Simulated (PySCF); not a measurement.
## Run report: CNO3W (charge −1), single-point calculation

- system: CNO3W (W(O)3(CN)-), charge −1
- method: RKS r2SCAN, W def2-SVP with ECP60, O def2-SVP, C def2-SVP, N def2-SVP; non-relativistic Hamiltonian with a scalar-relativistic core potential; density fitting (PySCF 2.14.0)

It belongs to a series of runs on one base structure; here: the relaxed geometry in its symmetry frame.

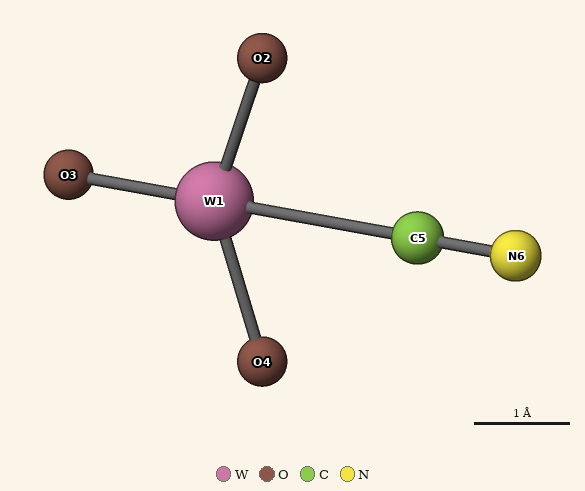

*The structure as given in the input (ball-and-stick view, seen at a tilt; atoms are numbered from 1 in the order of the input). Sticks mark near contacts.*

Input file:
```python
mol = gto.M(atom='''
W     -0.00000     0.27195    -0.00000
O      1.69618    -0.30186     0.00000
O     -0.00000     2.01361    -0.00000
O     -1.69618    -0.30186    -0.00000
C      0.00000    -2.15928     0.00000
N      0.00000    -3.33246     0.00000''',
    basis={'W': 'def2-SVP', 'O': 'def2-SVP', 'C': 'def2-SVP', 'N': 'def2-SVP'},
    ecp={'W': 'def2-SVP'},
    charge=-1, spin=0)
mf = dft.RKS(mol, xc='R2SCAN')
mf.grids.atom_grid = (50, 194)  # f atoms: at least (60, 302), unpruned
mf = mf.density_fit()  # W def2-universal-JKFIT, O def2-universal-JKFIT, C def2-universal-JKFIT, N def2-universal-JKFIT
mf.conv_tol = 1e-08; mf.max_cycle = 55
mf.kernel(dm0)
```

The script is an equivalent of the set-up of the self-consistent field. The run itself was carried out by a driver, which started from the orbitals of the step before it where there was one and computed the further properties.

Command:
```bash
OMP_NUM_THREADS=2 python <driver script>
```

The program's output:
```
init E= -398.306462542989
  HOMO = 0.129652817257569  LUMO = 0.13116728242449  gap/eV = 0.04121
cycle= 1 E= -375.704108101801  delta_E= 22.6  |g|= 4.15  |ddm|= 4.86
  HOMO = 0.0289160471090716  LUMO = 0.0330045768664626  gap/eV = 0.11125
cycle= 2 E= -195.409344059179  delta_E=  180  |g|= 18.1  |ddm|=  108
  HOMO = 0.0574691902009941  LUMO = 0.0759984786958082  gap/eV = 0.50421
cycle= 3 E= -316.498585198452  delta_E= -121  |g|= 9.66  |ddm|=  103
  HOMO = -0.141161768496142  LUMO = -0.135517495082715  gap/eV = 0.15359
cycle= 4 E= -375.646469014078  delta_E= -59.1  |g|= 4.75  |ddm|= 15.1
  HOMO = 0.137283774689866  LUMO = 0.164916562842478  gap/eV = 0.75193
cycle= 5 E= -371.309950326976  delta_E= 4.34  |g|=  4.8  |ddm|= 5.57
  HOMO = 0.0736456619642587  LUMO = 0.119345122158624  gap/eV = 1.24355
cycle= 6 E= -383.619449995344  delta_E= -12.3  |g|=  2.6  |ddm|= 5.73
  HOMO = -0.0969420702440621  LUMO = -0.0332589810149067  gap/eV = 1.73291
cycle= 7 E= -384.388776506937  delta_E= -0.769  |g|= 1.98  |ddm|= 2.42
  HOMO = -0.0285628557153474  LUMO = -0.00773894988331492  gap/eV = 0.56665
cycle= 8 E= -384.439205049126  delta_E= -0.0504  |g|= 1.91  |ddm|= 2.56
  HOMO = -0.0402819388694944  LUMO = 0.0263363139156922  gap/eV = 1.81277
cycle= 9 E= -384.651005157904  delta_E= -0.212  |g|= 1.68  |ddm|= 2.32
  HOMO = -0.0571440046180555  LUMO = -0.0116081565333275  gap/eV = 1.23909
cycle= 10 E= -385.279161952163  delta_E= -0.628  |g|= 0.358  |ddm|= 1.09
  HOMO = -0.0686704378477123  LUMO = -0.0415310747034567  gap/eV = 0.73850
cycle= 11 E= -385.279897714131  delta_E= -0.000736  |g|= 0.412  |ddm|= 1.27
  HOMO = -0.0708725858432838  LUMO = -0.0422639733523695  gap/eV = 0.77848
cycle= 12 E= -385.324841036746  delta_E= -0.0449  |g|= 0.0556  |ddm|= 0.569
  HOMO = -0.0717422223399748  LUMO = -0.0428335653224927  gap/eV = 0.78664
cycle= 13 E= -385.325301361454  delta_E= -0.00046  |g|= 0.0286  |ddm|= 0.0456
  HOMO = -0.0712072489433803  LUMO = -0.0420709354600923  gap/eV = 0.79284
cycle= 14 E= -385.325494511451  delta_E= -0.000193  |g|= 0.00841  |ddm|= 0.0308
  HOMO = -0.0713747142773861  LUMO = -0.0421266803952847  gap/eV = 0.79588
cycle= 15 E= -385.325511294416  delta_E= -1.68e-05  |g|= 0.00111  |ddm|= 0.0124
  HOMO = -0.0713206729614098  LUMO = -0.0420869120963552  gap/eV = 0.79549
cycle= 16 E= -385.325511693358  delta_E= -3.99e-07  |g|= 0.000434  |ddm|= 0.00286
  HOMO = -0.0713529507040746  LUMO = -0.0421162057285116  gap/eV = 0.79557
cycle= 17 E= -385.325511749896  delta_E= -5.65e-08  |g|= 0.000125  |ddm|= 0.000814
  HOMO = -0.0713453237258199  LUMO = -0.0421089173344349  gap/eV = 0.79556
cycle= 18 E= -385.325511752563  delta_E= -2.67e-09  |g|= 5.87e-05  |ddm|= 0.000107
  HOMO = -0.0713417935753724  LUMO = -0.0421146470346976  gap/eV = 0.79531
```

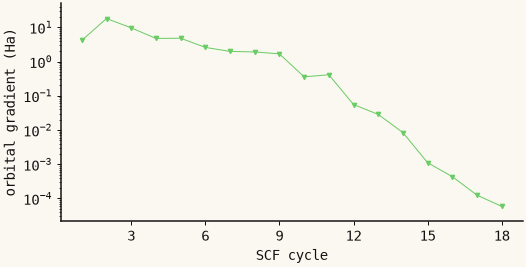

*Convergence of the self-consistent field: orbital gradient against the SCF cycle.*

The residual comes down, with one marked jump up, by a factor of about 4, at step 2.

```
Extra cycle  E= -385.325511672278  delta_E= 8.03e-08  |g|= 0.000544  |ddm|= 0.000973
converged SCF energy = -385.325511672278
```

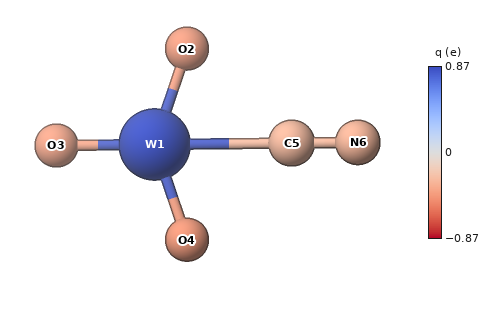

*Mulliken charges, as the colour of each atom (ball-and-stick view, seen on its broad side; atoms are numbered from 1 in the order of the input).*

By element: W +0.82, O −0.43 to −0.41, C −0.27 and N −0.28 e.

Key numbers:

```csv
quantity,value
outcome,converged
total energy,−385.325512 hartree
HOMO,−1.94 eV
LUMO,−1.15 eV
hardware,"2 threads of AMD EPYC (Zen 5), 32 GiB of memory available, shared host"
wall time,3.8 s (CPU time 7.5 s)
peak memory,0.65 GiB
```
